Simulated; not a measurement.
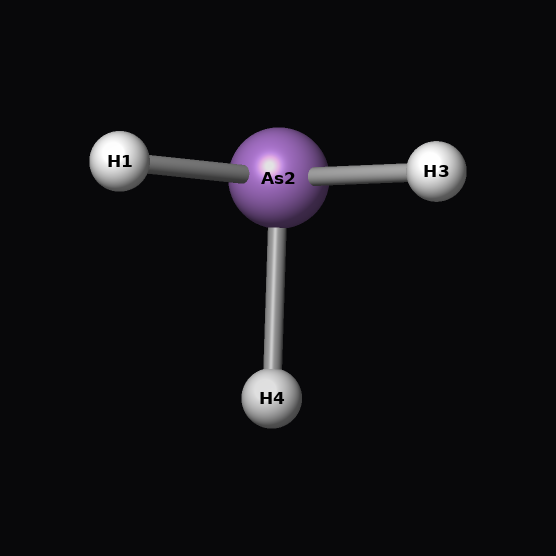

Computed geometry: PBE0-D4/def2-TZVP optimisation.

Give the bond lengths.

```tsv
bond	length (Å)
H1–As2	1.522
As2–H3	1.522
As2–H4	1.522
```

Timing: the PBE0-D4/def2-TZVP relaxation behind this (4 atoms in its input) took 0.85 s on 8 threads of Arm Neoverse V2. The host was shared, so the time is rough. The program was a development build.
